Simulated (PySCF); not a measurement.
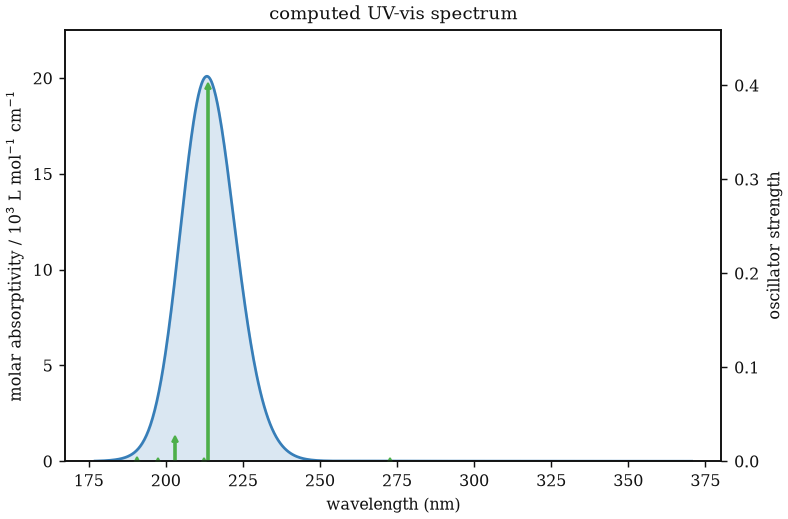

Vertical TDDFT excitations, CAM-B3LYP/def2-SVPD (IEF-PCM dichloromethane) in PySCF, at a PBE0-D3(BJ)/def2-SVP geometry (no frequency check). The lowest 6 singlet states are shown; each is broadened by a Gaussian of 1/e half-width 0.33 eV. Sticks give oscillator strengths (right axis).

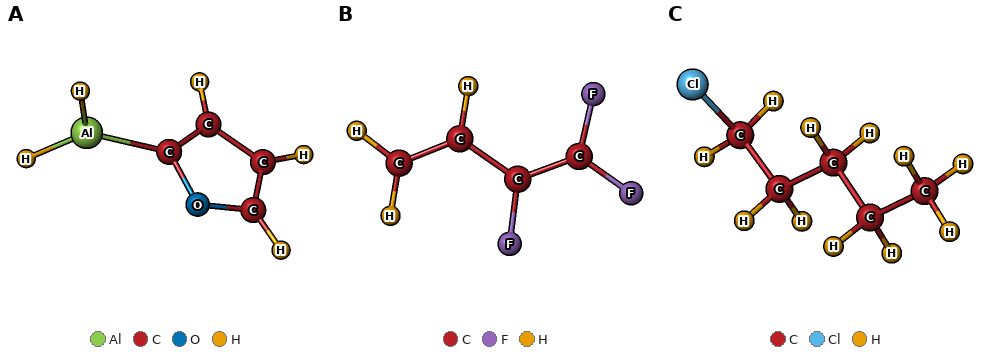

Which molecule gives this spectrum? The candidates are drawn in the second picture.

Structure A, C₄H₅AlO, SMILES [AlH2][c]1ccco1, singlet. Its lowest singlet lies at 4.55 eV (f = 0.000) and the brightest of those computed is S2 at 5.80 eV (214 nm), f = 0.399, mainly HOMO → LUMO+1 (96 %) (S3 lies within 0.06 eV, too close to order).

Note: core orbitals are frozen in the response.

Run times: 3 timed runs behind this (TDDFT CAM-B3LYP/def2-SVPD; inputs of 10 to 17 atoms) took 20 to 71 s of wall time each, on one thread (processor not recorded).
